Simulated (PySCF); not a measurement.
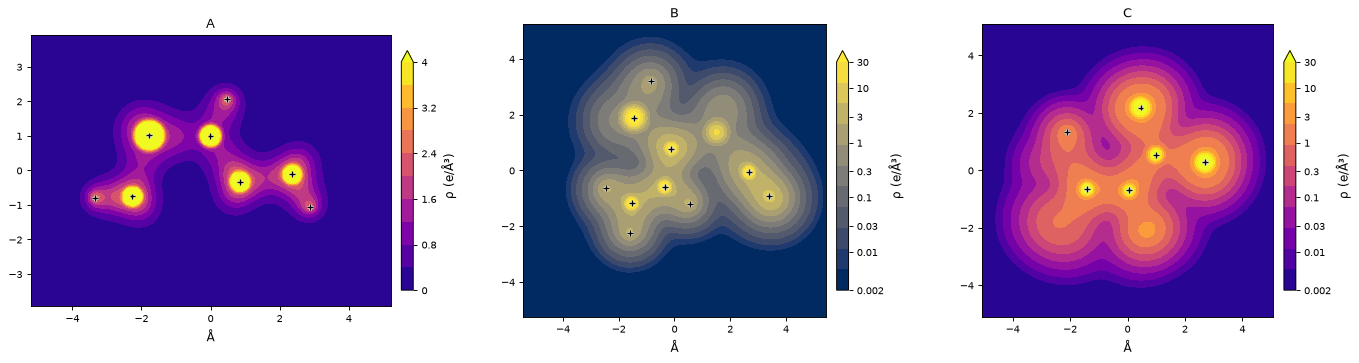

The total electron density of 3 systems, each on a plane through atoms (crosses mark nuclei in the plane).

Theory: PBE0/pcSseg-1, SCF density, gas phase, non-relativistic (PySCF 2.14.0).

System 1: C3H9N3Si2, the plane of atoms C1, C2 and H11. Geometry: GFN2-xTB.

```yaml
atoms:
  - { symbol: C, position_ang: [1.9193, -1.0325, 1.3205] }
  - { symbol: C, position_ang: [0.8626, -1.0026, 0.5222] }
  - { symbol: N, position_ang: [0.3723, 0.1023, -0.1638] }
  - { symbol: Si, position_ang: [1.2790, 1.5975, -0.1433] }
  - { symbol: Si, position_ang: [-1.1992, 0.0144, -0.9296] }
  - { symbol: N, position_ang: [-2.5349, 0.6553, -0.0613] }
  - { symbol: C, position_ang: [-1.6146, -1.7979, -1.0986] }
  - { symbol: N, position_ang: [-1.8855, -2.9026, -1.2261] }
  - { symbol: H, position_ang: [2.5156, -0.1627, 1.5323] }
  - { symbol: H, position_ang: [2.2154, -1.9519, 1.7919] }
  - { symbol: H, position_ang: [0.2926, -1.9097, 0.3601] }
  - { symbol: H, position_ang: [1.2741, 2.1681, 1.2074] }
  - { symbol: H, position_ang: [0.5660, 2.4936, -1.0523] }
  - { symbol: H, position_ang: [2.6337, 1.3266, -0.6197] }
  - { symbol: H, position_ang: [-1.1263, 0.6407, -2.2427] }
  - { symbol: H, position_ang: [-2.5965, 1.6430, 0.1193] }
  - { symbol: H, position_ang: [-2.9805, 0.1302, 0.6737] }
```

System 2: C3H8BFS (SMILES CCBSCF), the plane of atoms C2, B3 and H12. Geometry: GFN2-xTB.

```xyz
14

C    -2.2072   -0.3916   -0.0245
C    -0.7051   -0.1458    0.1356
B     0.1607   -0.4881   -1.1370
S     1.9262   -0.3928   -1.1616
C     2.3957    0.1863    0.5127
F     1.9135    1.4310    0.7740
H    -2.7406   -0.1285    0.8871
H    -2.4026   -1.4384   -0.2448
H    -2.6064    0.2063   -0.8399
H    -0.5560    0.9055    0.4047
H    -0.3553   -0.7128    1.0066
H    -0.3085   -0.8280   -2.1518
H     1.9990   -0.4925    1.2715
H     3.4858    0.2342    0.5453
```

System 3: C6H7BCl2S, the plane of atoms Cl6, B5 and Cl7. Geometry: GFN2-xTB.

```yaml
atoms:
  - { symbol: C, position_ang: [-2.4190, -0.1981, 0.7618] }
  - { symbol: C, position_ang: [-1.0005, -0.6161, 0.5977] }
  - { symbol: S, position_ang: [-0.3948, -1.8335, 1.5051] }
  - { symbol: C, position_ang: [-0.1454, 0.0626, -0.3955] }
  - { symbol: B, position_ang: [-0.3556, 1.5176, -0.8972] }
  - { symbol: Cl, position_ang: [0.6919, 2.0976, -2.1556] }
  - { symbol: Cl, position_ang: [-1.4741, 2.6469, -0.2359] }
  - { symbol: C, position_ang: [0.6245, -0.9077, -1.3331] }
  - { symbol: C, position_ang: [1.3442, -0.4302, -0.3873] }
  - { symbol: C, position_ang: [2.5355, -0.1882, 0.4102] }
  - { symbol: H, position_ang: [-2.9771, -0.9740, 1.2801] }
  - { symbol: H, position_ang: [-2.4675, 0.7136, 1.3581] }
  - { symbol: H, position_ang: [-2.8800, 0.0152, -0.2011] }
  - { symbol: H, position_ang: [0.4055, -1.5222, -2.1668] }
  - { symbol: H, position_ang: [2.3378, -0.4436, 1.4506] }
  - { symbol: H, position_ang: [2.8079, 0.8662, 0.3594] }
  - { symbol: H, position_ang: [3.3598, -0.7942, 0.0398] }
```

**Which map belongs to which system?**

Panel A is system 2, C3H8BFS: the plane holds C, B, S and H. C–C (1.53 Å): ρ at the midpoint is about 1.6 e/Å³. Panel B is system 1, C3H9N3Si2: the plane holds C, N, Si and H. C–N (1.14 Å): the density is about 3.6 e/Å³ at the midpoint. Panel C is system 3, C6H7BCl2S: the plane holds C, B, Cl and H. C–B (1.55 Å): ρ at the midpoint is about 1.5 e/Å³.

Time and hardware: 3 timed runs behind this (PBE0/pcSseg-1 NMR shielding; inputs of 14 to 17 atoms) took 55 s to 2.9 min of wall time each, on one thread of Intel Xeon at 2.5 GHz. The hosts were shared with other jobs, which can slow a run.
